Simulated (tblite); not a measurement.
## Geometry relaxation of C$_{6}$H$_{11}$BGeO (part 1 of 3)

C$_{6}$H$_{11}$BGeO, computed with GFN2-xTB geometry optimisation, gas phase (tblite 0.8.0).

It belongs to a series of runs on one base structure; here: C replaced by Ge.

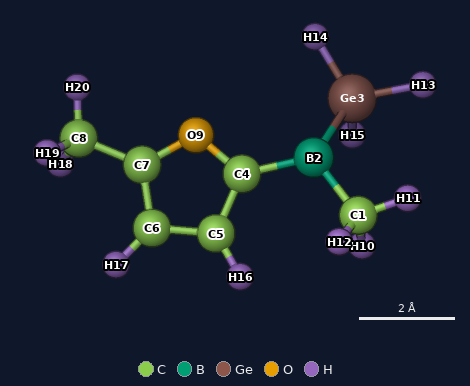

*The input geometry (ball-and-stick view, seen at a tilt; atoms are numbered from 1 in the order of the input). Sticks mark near contacts.*

Bond lengths as drawn: B–C 1.57 to 1.60 Å, B–Ge 2.04 Å, C–C 1.38 to 1.49 Å, C–H 1.08 to 1.13 Å, C–O 1.31 Å and Ge–H 1.53 to 1.57 Å.

**The input**
```
{"job": {"kind": "relax", "xc": "GFN2-xTB", "basis": "xTB"}, "charge": 0, "multiplicity": 1}
C     -2.463700    -0.908800    -1.207700
B     -1.567700     0.301100    -0.666800
Ge    -2.467500     1.418000     0.781900
C     -0.037700    -0.018500    -0.475800
C      0.551900    -1.257700    -0.686900
C      1.901600    -1.125800    -0.415200
C      2.063200     0.195300    -0.029900
C      3.383700     0.762400     0.371000
O      0.903400     0.797800    -0.071200
H     -2.558600    -1.634500    -0.350800
H     -3.517700    -0.564400    -1.377700
H     -2.012700    -1.388500    -2.072800
H     -3.965800     1.692300     0.418100
H     -1.721600     2.727300     1.058400
H     -2.493300     0.526400     2.047700
H      0.073500    -2.166400    -1.016600
H      2.686900    -1.879400    -0.473600
H      3.758500     0.155300     1.244500
H      4.094800     0.543400    -0.455200
H      3.384000     1.835400     0.556300
```

The first line tells a small driver script what to run in tblite; the rest is the geometry in Å.

Hardware: 1 CPU thread, shared host.

Launch command:
```bash
OMP_NUM_THREADS=1 python <driver script> task.json out
```

**Output**
```
step      E/eV     max force
  0    -697.40655    2.950
  1    -697.67692    1.327
  2    -697.77053    0.998
  3    -697.88136    0.643
  4    -697.91404    0.385
  5    -697.93730    0.260
  6    -697.95137    0.319
  7    -697.97338    0.349
  8    -697.99412    0.365
  9    -698.01444    0.373
 10    -698.02865    0.289
 11    -698.03959    0.298
 12    -698.04977    0.329
 13    -698.05944    0.226
 14    -698.06663    0.171
 15    -698.07309    0.232
 16    -698.08046    0.315
 17    -698.08896    0.302
 18    -698.09777    0.220
 19    -698.10578    0.232
 20    -698.11289    0.241
 21    -698.11988    0.265
 22    -698.12670    0.228
 23    -698.13293    0.204
 24    -698.13923    0.177
 25    -698.14637    0.272
 26    -698.15438    0.297
 27    -698.16200    0.246
 28    -698.16812    0.204
 29    -698.17356    0.190
 30    -698.17916    0.185
 31    -698.18461    0.183
 32    -698.18975    0.151
 33    -698.19483    0.156
 34    -698.20002    0.140
 35    -698.20517    0.162
 36    -698.20981    0.176
 37    -698.21353    0.137
 38    -698.21639    0.131
 39    -698.21877    0.118
 40    -698.22083    0.097
 41    -698.22300    0.089
 42    -698.22428    0.082
 43    -698.22591    0.084
 44    -698.22713    0.070
 45    -698.22829    0.085
 46    -698.22949    0.084
 47    -698.23088    0.079
 48    -698.23229    0.086
 49    -698.23370    0.091
 50    -698.23515    0.090
 51    -698.23673    0.096
 52    -698.23857    0.109
 53    -698.24084    0.121
 54    -698.24359    0.129
 55    -698.24660    0.105
 56    -698.24956    0.118
 57    -698.25232    0.130
 58    -698.25499    0.119
 59    -698.25757    0.116
 60    -698.25956    0.075
 61    -698.26074    0.063
 62    -698.26150    0.059
 63    -698.26221    0.050
 64    -698.26293    0.067
 65    -698.26362    0.058
 66    -698.26417    0.052
 67    -698.26464    0.052
 68    -698.26521    0.052
 69    -698.26583    0.069
 70    -698.26648    0.067
 71    -698.26713    0.062
 72    -698.26778    0.054
 73    -698.26839    0.056
 74    -698.26898    0.053
 75    -698.26954    0.066
 76    -698.27011    0.065
 77    -698.27077    0.054
 78    -698.27151    0.064
 79    -698.27226    0.085
 80    -698.27300    0.086
 81    -698.27366    0.068
 82    -698.27421    0.051
 83    -698.27474    0.058
 84    -698.27539    0.078
 85    -698.27614    0.076
 86    -698.27679    0.051
 87    -698.27722    0.046
 88    -698.27750    0.043
 89    -698.27774    0.046
 90    -698.27810    0.030
 91    -698.27845    0.039
 92    -698.27891    0.057
 93    -698.27950    0.070
 94    -698.28025    0.082
 95    -698.28102    0.065
 96    -698.28169    0.043
 97    -698.28223    0.054
 98    -698.28274    0.056
 99    -698.28327    0.053
100    -698.28381    0.046
101    -698.28435    0.056
102    -698.28490    0.055
103    -698.28546    0.051
104    -698.28616    0.053
105    -698.28687    0.046
106    -698.28735    0.051
107    -698.28776    0.056
108    -698.28836    0.059
109    -698.28937    0.070
110    -698.29074    0.069
111    -698.29211    0.067
112    -698.29316    0.067
113    -698.29378    0.048
114    -698.29412    0.039
115    -698.29380    0.078
116    -698.29449    0.041
117    -698.29459    0.029
118    -698.29468    0.022
119    -698.29473    0.019
120    -698.29479    0.018
121    -698.29487    0.020
122    -698.29495    0.017
123    -698.29503    0.017
124    -698.29509    0.014
125    -698.29513    0.015
126    -698.29517    0.014
127    -698.29521    0.018
128    -698.29527    0.023
129    -698.29537    0.031
130    -698.29555    0.040
131    -698.29578    0.040
132    -698.29603    0.042
133    -698.29629    0.046
134    -698.29660    0.055
135    -698.29697    0.054
136    -698.29735    0.044
137    -698.29766    0.043
138    -698.29789    0.042
139    -698.29811    0.039
140    -698.29834    0.033
141    -698.29855    0.034
142    -698.29874    0.028
143    -698.29889    0.029
144    -698.29900    0.022
145    -698.29908    0.017
146    -698.29913    0.013
147    -698.29916    0.014
148    -698.29919    0.010
149    -698.29921    0.008
```

**Trajectory as extended XYZ (Å, eV, eV/Å), 24 of the 150 frames kept, from step=0 to step=149**
```
20
Properties=species:S:1:pos:R:3:forces:R:3 step=0 energy=-697.40655
C    -2.4637   -0.9088   -1.2077   -0.4630   0.5940   0.7360
B    -1.5677    0.3011   -0.6668    0.6840  -1.0130   1.3920
Ge   -2.4675    1.4180    0.7819   -0.0040  -0.0120  -0.6980
C    -0.0377   -0.0185   -0.4758   -2.3330  -1.3390  -1.2100
C     0.5519   -1.2577   -0.6869   -0.4250  -0.8110  -0.5960
C     1.9016   -1.1258   -0.4152    0.7210  -0.1540   0.2380
C     2.0632    0.1953   -0.0299    1.1400  -1.2120  -0.0560
C     3.3837    0.7624    0.3710    0.5490  -0.6310   0.0140
O     0.9034    0.7978   -0.0712    0.5350   2.7270   0.8090
H    -2.5586   -1.6345   -0.3508    0.2610   0.5050  -0.9280
H    -3.5177   -0.5644   -1.3777    0.9370  -0.4610  -0.2880
H    -2.0127   -1.3885   -2.0728   -0.4990  -0.1970   0.0900
H    -3.9658    1.6923    0.4181    0.7100   0.0840   0.4610
H    -1.7216    2.7273    1.0584   -0.4980  -0.2780   0.2910
H    -2.4933    0.5264    2.0477   -0.0320   0.6010  -0.3760
H     0.0735   -2.1664   -1.0166   -0.0150   0.2500   0.0710
H     2.6869   -1.8794   -0.4736   -0.4780   0.4020   0.0390
H     3.7585    0.1553    1.2445   -0.3400   0.9430  -0.6240
H     4.0948    0.5434   -0.4552   -0.3360   0.2760   0.4470
H     3.3840    1.8354    0.5563   -0.1120  -0.2740   0.1860
20
Properties=species:S:1:pos:R:3:forces:R:3 step=6 energy=-697.95137
C    -2.4573   -0.8866   -1.1922   -0.0990  -0.1980   0.0500
B    -1.5410    0.2048   -0.5321   -0.0700  -0.0270  -0.2240
Ge   -2.4443    1.4227    0.7351    0.0570   0.0400  -0.0110
C    -0.0460   -0.0434   -0.5151   -0.1640  -0.2690  -0.0510
C     0.5493   -1.2742   -0.7322   -0.0230  -0.1140  -0.0320
C     1.8980   -1.1383   -0.4107    0.1430  -0.1540  -0.0930
C     2.0744    0.1662   -0.0296    0.1670  -0.0750  -0.0360
C     3.3857    0.7502    0.3581    0.1490   0.0230   0.1020
O     0.9133    0.8234   -0.0729    0.1340   0.1410   0.0650
H    -2.5453   -1.6358   -0.4006   -0.1240  -0.1340  -0.0530
H    -3.4770   -0.5732   -1.4211    0.1150   0.1090   0.0310
H    -2.0660   -1.4007   -2.0626    0.0910  -0.0060  -0.0970
H    -3.8867    1.7143    0.4744    0.0000   0.1150   0.0260
H    -1.7946    2.7016    1.1065   -0.0360   0.2050   0.1740
H    -2.5025    0.6256    1.9993   -0.0460   0.1330   0.2240
H     0.0534   -2.1749   -1.0310   -0.0080   0.0350  -0.0940
H     2.6690   -1.8775   -0.4681    0.0200  -0.0990   0.0210
H     3.7563    0.2256    1.2440   -0.0270   0.1080  -0.0680
H     4.1043    0.5696   -0.4478   -0.0970   0.1090   0.1180
H     3.3520    1.8114    0.5762   -0.1810   0.0570  -0.0520
20
Properties=species:S:1:pos:R:3:forces:R:3 step=13 energy=-698.05944
C    -2.4542   -0.9287   -1.1904   -0.0990   0.0010   0.0240
B    -1.5291    0.1567   -0.5253    0.0930   0.0590   0.1970
Ge   -2.4020    1.4606    0.7488    0.0120  -0.0410   0.1820
C    -0.0302   -0.0981   -0.5303   -0.0560  -0.0780   0.0600
C     0.5754   -1.3214   -0.7619   -0.0240  -0.0770  -0.0990
C     1.9311   -1.1909   -0.4433   -0.0650  -0.0380   0.0230
C     2.0998    0.1139   -0.0458   -0.0090  -0.0970   0.0130
C     3.3652    0.7743    0.3670    0.0600   0.0210   0.0160
O     0.9340    0.7654   -0.0806    0.0080   0.0790   0.0160
H    -2.6253   -1.7253   -0.4657    0.0080  -0.0190   0.0980
H    -3.4383   -0.5443   -1.4336   -0.1760   0.1010  -0.0610
H    -2.0636   -1.4128   -2.0783    0.1350   0.0250  -0.1070
H    -3.8467    1.7903    0.4992    0.0270   0.0000  -0.0860
H    -1.8428    2.7793    1.1986    0.0910  -0.0550  -0.1330
H    -2.5250    0.7530    2.0813    0.0240   0.0400  -0.0680
H     0.0553   -2.1947   -1.1002    0.1290  -0.0610  -0.0170
H     2.6884   -1.9482   -0.4699    0.0070   0.0130  -0.0650
H     3.7618    0.2997    1.2638   -0.0520   0.0140   0.0550
H     4.1119    0.6502   -0.4152    0.0160   0.0370  -0.0540
H     3.2292    1.8317    0.5596   -0.1310   0.0750   0.0060
20
Properties=species:S:1:pos:R:3:forces:R:3 step=19 energy=-698.10578
C    -2.4777   -0.9188   -1.1815    0.0940   0.0510   0.0370
B    -1.5346    0.1224   -0.4520    0.1270  -0.0290  -0.0890
Ge   -2.3824    1.4667    0.8000    0.0910  -0.0760  -0.0900
C    -0.0328   -0.1512   -0.5118    0.0280  -0.0680   0.0280
C     0.5880   -1.3609   -0.7912    0.0370  -0.0470   0.1210
C     1.9425   -1.2280   -0.4560    0.0400   0.0340  -0.1350
C     2.1123    0.0707   -0.0444   -0.1510   0.0470  -0.0570
C     3.3436    0.7970    0.3711   -0.1540  -0.0200  -0.0110
O     0.9393    0.7143   -0.0670   -0.1910  -0.0970   0.0880
H    -2.6718   -1.7426   -0.4903   -0.0350   0.0330  -0.0090
H    -3.4524   -0.5120   -1.4538    0.0810   0.0030   0.0200
H    -2.0285   -1.3638   -2.0693   -0.0830   0.0450   0.0280
H    -3.8025    1.8226    0.4571    0.0330  -0.0200   0.0300
H    -1.7905    2.7968    1.1609    0.0780  -0.0740  -0.0620
H    -2.5280    0.8105    2.1455   -0.0430   0.0660   0.0300
H     0.1209   -2.2567   -1.1552   -0.0260   0.1070   0.0370
H     2.7022   -1.9802   -0.5152    0.0340  -0.0060  -0.0400
H     3.7360    0.3591    1.2876    0.0430   0.0460   0.0090
H     4.1095    0.7224   -0.4010   -0.0430   0.0060   0.0470
H     3.1019    1.8424    0.5439    0.0390  -0.0030   0.0200
20
Properties=species:S:1:pos:R:3:forces:R:3 step=26 energy=-698.15438
C    -2.4847   -0.9004   -1.1741   -0.0440  -0.0360  -0.0770
B    -1.5189    0.0675   -0.3961   -0.1590  -0.2460  -0.0520
Ge   -2.3167    1.4406    0.8259   -0.0240   0.0710  -0.1700
C    -0.0423   -0.2646   -0.4487    0.0250   0.1030   0.0210
C     0.6157   -1.4327   -0.7996   -0.0310   0.1290   0.0200
C     1.9758   -1.2430   -0.5195   -0.0260  -0.0140   0.0830
C     2.0897    0.0418   -0.0399    0.0450  -0.0100   0.0560
C     3.2732    0.8357    0.3853    0.0040   0.0100  -0.0050
O     0.8892    0.6221    0.0158    0.0490  -0.1110   0.0190
H    -2.7339   -1.7388   -0.5166    0.0140   0.0290  -0.1010
H    -3.4329   -0.4402   -1.4524    0.0360  -0.0020   0.0120
H    -2.0273   -1.3134   -2.0738   -0.1330  -0.0620   0.0710
H    -3.7084    1.8351    0.4267   -0.0060   0.0310  -0.0040
H    -1.6585    2.7546    1.0647    0.1080   0.0800   0.0290
H    -2.5489    0.9280    2.2068    0.0340  -0.0390   0.1470
H     0.1532   -2.3138   -1.1979    0.0380  -0.0050   0.0330
H     2.7501   -1.9784   -0.6131    0.0760   0.1270  -0.0850
H     3.6941    0.4448    1.3094   -0.0300  -0.0330   0.0690
H     4.0536    0.7969   -0.3705    0.0060   0.0110  -0.0630
H     2.9728    1.8690    0.5451    0.0170  -0.0340  -0.0030
20
Properties=species:S:1:pos:R:3:forces:R:3 step=32 energy=-698.18975
C    -2.5141   -0.9084   -1.1930   -0.0370  -0.0520   0.0280
B    -1.5293   -0.0280   -0.3504   -0.0800   0.1250  -0.0070
Ge   -2.2606    1.4353    0.8276   -0.0560   0.0220   0.0390
C    -0.0513   -0.3436   -0.3855   -0.0290  -0.0630   0.0870
C     0.6389   -1.4683   -0.7982    0.0360  -0.0370  -0.0130
C     1.9986   -1.2457   -0.5439    0.0510   0.1150  -0.0230
C     2.0743    0.0180   -0.0072    0.0310   0.0780   0.0380
C     3.2279    0.8583    0.4035    0.0380   0.0470   0.0400
O     0.8556    0.5446    0.1135    0.0090   0.0570  -0.0220
H    -2.8026   -1.7544   -0.5689   -0.1380  -0.0620   0.0030
H    -3.4277   -0.3748   -1.4521   -0.0110  -0.0880  -0.0260
H    -2.0838   -1.3313   -2.0980   -0.0230   0.0370  -0.0190
H    -3.6416    1.8689    0.4014    0.1020   0.0700   0.0190
H    -1.5038    2.7241    0.9905   -0.0490  -0.0920  -0.0150
H    -2.5332    1.0337    2.2570    0.1010   0.0190  -0.0930
H     0.1910   -2.3470   -1.2096    0.0130  -0.1050  -0.0760
H     2.8208   -1.9049   -0.7392   -0.0250   0.0120   0.0020
H     3.6490    0.5016    1.3433    0.0650  -0.0220  -0.0500
H     4.0017    0.8528   -0.3626    0.0120  -0.0730   0.0730
H     2.8851    1.8798    0.5490   -0.0100   0.0120   0.0170
20
Properties=species:S:1:pos:R:3:forces:R:3 step=39 energy=-698.21877
C    -2.5639   -0.9337   -1.1931   -0.0600  -0.0310   0.0070
B    -1.5574   -0.1023   -0.3178    0.0220   0.0100   0.0440
Ge   -2.2164    1.4270    0.8137    0.0470  -0.0070   0.0770
C    -0.0739   -0.4318   -0.3062    0.0120  -0.0530  -0.1050
C     0.6633   -1.4981   -0.7927    0.0360  -0.0230  -0.0270
C     2.0183   -1.2075   -0.5790    0.0260   0.0500   0.0100
C     2.0518    0.0279    0.0238   -0.0640   0.0200   0.0070
C     3.1943    0.8885    0.4337   -0.0240  -0.0410  -0.0020
O     0.8094    0.4825    0.2029   -0.0150   0.0290   0.0220
H    -2.9249   -1.7871   -0.6188    0.0040  -0.0520   0.0460
H    -3.4498   -0.3622   -1.4641   -0.0300   0.0550   0.0190
H    -2.1436   -1.3354   -2.1104    0.0990  -0.0520  -0.0240
H    -3.5551    1.9516    0.3854   -0.0180   0.0570   0.0170
H    -1.3720    2.6582    0.9077    0.0160   0.0190  -0.0170
H    -2.4597    1.1172    2.2684    0.0350  -0.0130  -0.0910
H     0.2645   -2.3892   -1.2346   -0.0150   0.0150  -0.0350
H     2.8674   -1.8039   -0.8493   -0.0360  -0.0110   0.0330
H     3.6410    0.5363    1.3653   -0.0870   0.0240  -0.0150
H     3.9698    0.8670   -0.3309   -0.0490   0.0550   0.0190
H     2.8319    1.9058    0.5735    0.0990  -0.0500   0.0150
20
Properties=species:S:1:pos:R:3:forces:R:3 step=45 energy=-698.22829
C    -2.5809   -0.9528   -1.1868    0.0260   0.0040   0.0300
B    -1.5698   -0.1206   -0.3148    0.0510   0.0240   0.0110
Ge   -2.2014    1.4332    0.8048    0.0630  -0.0160  -0.0050
C    -0.0836   -0.4471   -0.3168   -0.0120   0.0200  -0.0040
C     0.6705   -1.4999   -0.8080   -0.0330   0.0140  -0.0030
C     2.0197   -1.1897   -0.5842   -0.0280  -0.0450  -0.0070
C     2.0343    0.0406    0.0303   -0.0130  -0.0250  -0.0510
C     3.1836    0.8915    0.4423   -0.0200  -0.0080   0.0180
O     0.7856    0.4752    0.2090    0.0100   0.0310  -0.0290
H    -2.9529   -1.8084   -0.6220    0.0150  -0.0140   0.0310
H    -3.4579   -0.3669   -1.4605    0.0080  -0.0240  -0.0300
H    -2.1354   -1.3512   -2.0958   -0.0290  -0.0300  -0.0120
H    -3.5335    1.9946    0.3994   -0.0160   0.0030   0.0120
H    -1.3455    2.6566    0.8904    0.0470   0.0000  -0.0110
H    -2.4256    1.1140    2.2546    0.0080  -0.0020  -0.0010
H     0.2813   -2.3929   -1.2590    0.0290   0.0630  -0.0130
H     2.8707   -1.7860   -0.8484   -0.0010   0.0370   0.0240
H     3.6196    0.5319    1.3736   -0.0120  -0.0340   0.0230
H     3.9579    0.8725   -0.3222   -0.0160  -0.0320   0.0040
H     2.8582    1.9162    0.5915   -0.0770   0.0340   0.0110
20
Properties=species:S:1:pos:R:3:forces:R:3 step=52 energy=-698.23857
C    -2.5918   -0.9820   -1.1728    0.0110   0.0010   0.0030
B    -1.5772   -0.1343   -0.3175   -0.0400   0.0130  -0.0660
Ge   -2.1531    1.4461    0.7931   -0.0410  -0.0310  -0.0290
C    -0.0936   -0.4514   -0.3337   -0.0580  -0.0070  -0.0310
C     0.6704   -1.4940   -0.8312   -0.0020   0.0390  -0.0420
C     2.0129   -1.1713   -0.5943    0.0050  -0.0190  -0.0160
C     2.0092    0.0549    0.0250   -0.0070  -0.0270   0.0450
C     3.1473    0.8978    0.4649    0.0400  -0.0030   0.0110
O     0.7611    0.4789    0.2006   -0.0700  -0.0400  -0.0350
H    -2.9719   -1.8294   -0.5969    0.0260   0.0740  -0.0080
H    -3.4594   -0.3918   -1.4681   -0.0150  -0.0550   0.0180
H    -2.1456   -1.3963   -2.0761   -0.0200  -0.0270   0.0380
H    -3.4866    2.0408    0.4287    0.0380   0.0000  -0.0080
H    -1.2562    2.6433    0.8492    0.0060  -0.0250   0.0180
H    -2.3699    1.1199    2.2419    0.0500   0.0300   0.0290
H     0.3013   -2.3782   -1.3145   -0.0130   0.0490   0.0470
H     2.8808   -1.7452   -0.8445    0.0250  -0.0490  -0.0350
H     3.5678    0.5139    1.3924    0.0090   0.0130   0.0830
H     3.9260    0.8663   -0.2918    0.0750   0.0770  -0.0180
H     2.8234    1.9228    0.6229   -0.0190  -0.0130  -0.0030
20
Properties=species:S:1:pos:R:3:forces:R:3 step=58 energy=-698.25499
C    -2.6135   -1.0257   -1.1614   -0.0340  -0.0170   0.0030
B    -1.5983   -0.1348   -0.3613    0.0130  -0.0410  -0.0220
Ge   -2.0854    1.4518    0.7741   -0.0490   0.0820   0.0050
C    -0.1157   -0.4453   -0.3986    0.1010   0.0620  -0.0120
C     0.6687   -1.4678   -0.9011    0.0040  -0.0520   0.0290
C     2.0044   -1.1531   -0.6189    0.0060   0.0130  -0.0110
C     1.9786    0.0589    0.0265    0.0560   0.0140  -0.0120
C     3.1012    0.9016    0.5135   -0.0600   0.0240   0.0250
O     0.7226    0.4782    0.1704    0.1020  -0.0150   0.0250
H    -2.9860   -1.8336   -0.5294    0.0240   0.0070   0.0360
H    -3.4932   -0.4699   -1.4818    0.0010  -0.0020  -0.0440
H    -2.1616   -1.4987   -2.0325   -0.0790   0.0090   0.0100
H    -3.3955    2.1226    0.4701    0.0010  -0.0010  -0.0090
H    -1.1243    2.5995    0.8056   -0.0090  -0.0070  -0.0360
H    -2.2405    1.1573    2.2362    0.0150  -0.0430   0.0300
H     0.3122   -2.3445   -1.3977   -0.0450  -0.0860  -0.0600
H     2.8856   -1.7183   -0.8494   -0.0530  -0.0330  -0.0480
H     3.4892    0.5109    1.4553    0.0030   0.0420  -0.0270
H     3.9111    0.9094   -0.2167   -0.0760   0.0150   0.0870
H     2.7355    1.9125    0.6744    0.0770   0.0280   0.0310
20
Properties=species:S:1:pos:R:3:forces:R:3 step=65 energy=-698.26362
C    -2.6257   -1.0443   -1.1532   -0.0070   0.0080  -0.0030
B    -1.6011   -0.1306   -0.3900    0.0130   0.0160  -0.0040
Ge   -2.0641    1.4596    0.7629    0.0200  -0.0020  -0.0310
C    -0.1151   -0.4331   -0.4358    0.0110   0.0080   0.0430
C     0.6688   -1.4602   -0.9287   -0.0050   0.0150  -0.0340
C     2.0032   -1.1474   -0.6339    0.0040  -0.0160   0.0050
C     1.9766    0.0602    0.0231   -0.0030   0.0110  -0.0260
C     3.0787    0.9103    0.5455   -0.0010  -0.0280   0.0080
O     0.7199    0.4799    0.1507    0.0130   0.0470   0.0310
H    -2.9797   -1.8235   -0.4766   -0.0260  -0.0050   0.0230
H    -3.5108   -0.5087   -1.4916   -0.0170   0.0280   0.0300
H    -2.1943   -1.5534   -2.0124    0.0030  -0.0190  -0.0010
H    -3.3655    2.1589    0.4882   -0.0010  -0.0090   0.0180
H    -1.0721    2.5815    0.7703   -0.0370   0.0120  -0.0220
H    -2.1748    1.1502    2.2293   -0.0080  -0.0140  -0.0230
H     0.3068   -2.3294   -1.4386    0.0200  -0.0420  -0.0200
H     2.8730   -1.7261   -0.8696    0.0220   0.0000  -0.0110
H     3.4544    0.5146    1.4890   -0.0010  -0.0040   0.0080
H     3.9012    0.9311   -0.1662    0.0080   0.0170   0.0200
H     2.7154    1.9211    0.7152   -0.0090  -0.0230  -0.0090
```

Timing: the GFN2-xTB geometry optimisation behind this (20 atoms in its input) took 2 s of wall time on one thread of Arm Neoverse N1, with a peak memory of 0.18 GiB. The machine was shared with other jobs.
